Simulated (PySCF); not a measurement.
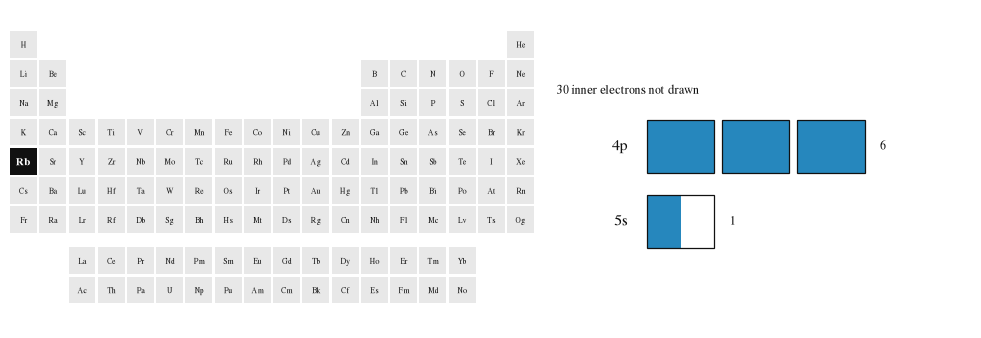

Left, the place of rubidium in the periodic table; right, the outer shells of the nominal configuration: a box for each of the 2l + 1 orbitals, shaded by the share of the shell that is filled, with the electron count at the right.

Atomic calculation, with input and output: Rb

- system: Rb, configuration 1s2 2s2 2p6 3s2 3p6 3d10 4s2 4p6 5s1, multiplicity 2.
- method: unrestricted revPBE, x2c-QZVPPall plus 1 even-tempered diffuse shell per l, spin-free X2C-1e, Gaussian nucleus (PySCF)

### Key numbers

- outcome: converged
- total energy: −2980.8428 hartree
- ⟨S²⟩: 0.750
- SCF iterations: 7
- hardware: 1 CPU thread, shared host
- CPU time: 2.9 s (integrals apart)

### The input
```python
from pyscf import gto, scf, dft, mp, cc
import basis_set_exchange as bse
mol = gto.M(atom="Rb 0 0 0", charge=0, spin=1, symmetry="D2h",
            basis=gto.basis.parse(bse.get_basis("x2c-QZVPPall", elements=["Rb"], fmt="nwchem", augment_diffuse=1)),
            nucmod="G")
mf = dft.UKS(mol, xc="PBE_R,PBE").sfx2c1e()
mf.irrep_nelec = {'Ag': (7, 6), 'B1g': (1, 1), 'B2g': (1, 1), 'B3g': (1, 1), 'B1u': (3, 3), 'B2u': (3, 3), 'B3u': (3, 3)}
mf.kernel()
```

The script is an equivalent of what the driver set up; the driver started from orbitals of its own, so the log can be shorter than this script's would be, and it computed the properties (radii, ⟨L²⟩, response) afterwards. It held the occupations shell by shell, which the script's counts by irreducible representation don't always enforce.

### Output (extracts)
```
damping factor = 0
level_shift factor = 0
DIIS = <class 'pyscf.scf.diis.CDIIS'>
diis_start_cycle = 1
diis_space = 10
diis_damp = 0
SCF conv_tol = 1e-09
SCF conv_tol_grad = None
number electrons alpha = 19  beta = 18
XC functionals = PBE_R,PBE
    Y. Zhang and W. Yang.,  Phys. Rev. Lett. 80, 890 (1998)
    J. P. Perdew, K. Burke, and M. Ernzerhof.,  Phys. Rev. Lett. 77, 3865 (1996)
    J. P. Perdew, K. Burke, and M. Ernzerhof.,  Phys. Rev. Lett. 78, 1396 (1997)
cycle= 1 E= -2980.8424686781  delta_E= -0.0198  |g|= 0.0587  |ddm|= 0.428
cycle= 2 E= -2980.84266440728  delta_E= -0.000196  |g|= 0.045  |ddm|= 0.0575
cycle= 3 E= -2980.84278140342  delta_E= -0.000117  |g|= 0.00238  |ddm|= 0.012
cycle= 4 E= -2980.84278319055  delta_E= -1.79e-06  |g|= 0.00138  |ddm|= 0.00832
cycle= 5 E= -2980.84278371047  delta_E= -5.2e-07  |g|= 8.38e-05  |ddm|= 0.00207
cycle= 6 E= -2980.8427837181  delta_E= -7.63e-09  |g|= 5.87e-06  |ddm|= 0.00138
cycle= 7 E= -2980.84278371815  delta_E= -5.28e-11  |g|= 1.21e-07  |ddm|= 0.000116
converged SCF energy = -2980.84278371815  <S^2> = 0.75009125  2S+1 = 2.0000912
```

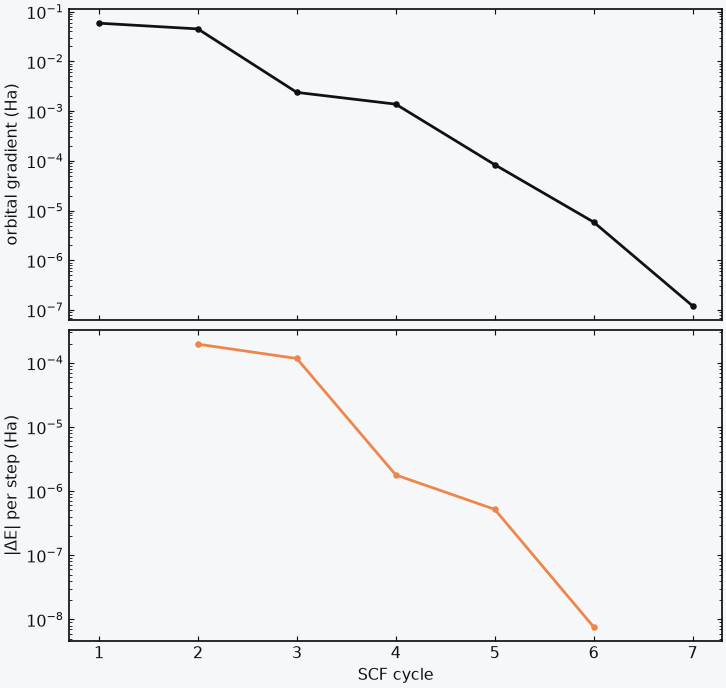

Convergence: orbital gradient and change of the energy from step to step (the smallest changes aren't drawn) against the SCF cycle. The residual falls at every step. It goes from 0.059 to 1.2×10⁻⁷ in 7 steps.

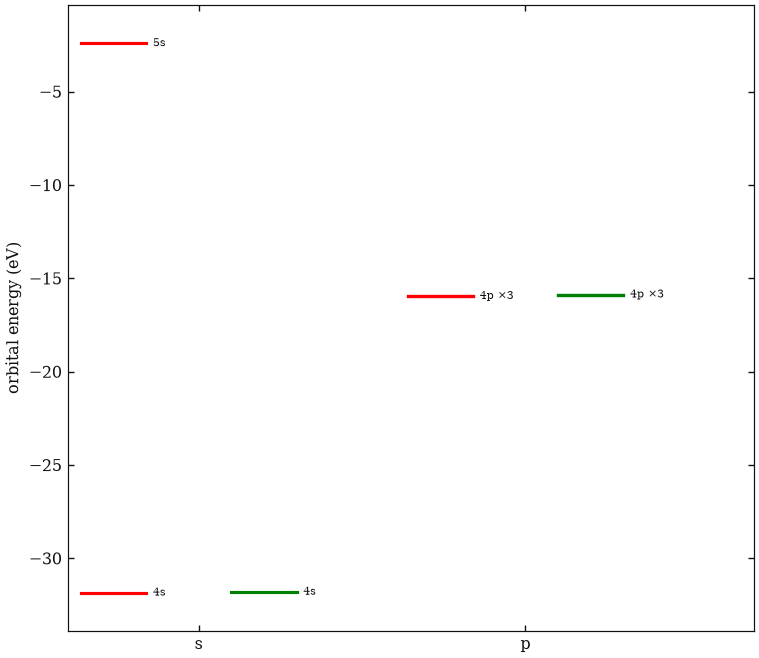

Orbital energies of the mean field, from the top down to −31.8 eV, by angular momentum, α spin at the left of each column and β at the right; ×n counts the orbitals under one label. The highest filled orbital is 5s α at −2.40 eV, the lowest empty one s β at −1.70 eV.
